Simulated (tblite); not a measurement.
# C9H7BCl2: the cost of one run

The runs use tblite 0.8.0 and PySCF 2.14.0, with density-fitted response routines of our own; the level of theory stands in each step. All values are computed, except where a source is named. Atoms count from 0, in the outputs and in this text.

**1. The starting structure**

19 atoms, charge 0, multiplicity 1; geometry from: force field or distance geometry start.

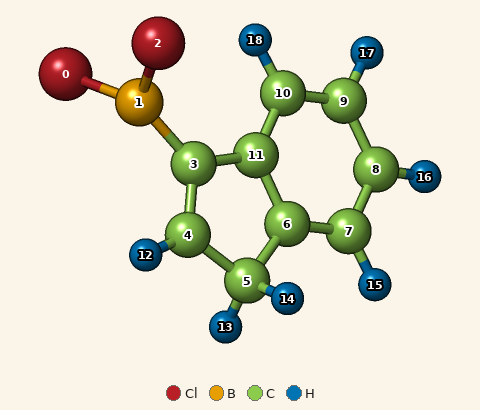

The starting geometry (chlorine red, boron amber, carbon green, hydrogen blue), atoms numbered.

**2. Optimising the geometry with GFN2-xTB**

The job: settings as JSON, then the geometry in Å.

```
{"job": {"kind": "relax", "xc": "GFN2-xTB", "basis": "xTB"}, "charge": 0, "multiplicity": 1}
Cl     3.132900     1.396700     2.014600
B      2.770000     0.870700     0.291600
Cl     3.586500     1.762500    -1.071800
C      1.531100    -0.064600     0.082600
C      1.631500    -1.383000    -0.075400
C      0.295000    -2.008700    -0.258600
C     -0.593000    -0.822200    -0.154700
C     -1.977100    -0.728900    -0.224300
C     -2.581700     0.505300    -0.095300
C     -1.841400     1.650400     0.114300
C     -0.467200     1.563800     0.185600
C      0.125900     0.327400     0.057200
H      2.571800    -1.906500    -0.084000
H      0.074500    -2.791400     0.486400
H      0.177000    -2.359600    -1.305600
H     -2.587900    -1.614000    -0.377100
H     -3.675400     0.552300    -0.158500
H     -2.346800     2.616600     0.210700
H      0.164300     2.442500     0.354700
```

Started as:

```console
OMP_NUM_THREADS=1 python probes_run.py task.json out
```

The driver reads the jobs from task.json and runs them one after another.

**Question.** How long does this first job take on 1 thread of Arm Neoverse V1, shared host, and how much memory does it need?

About 1.4 s, with a peak of 0.18 GiB.
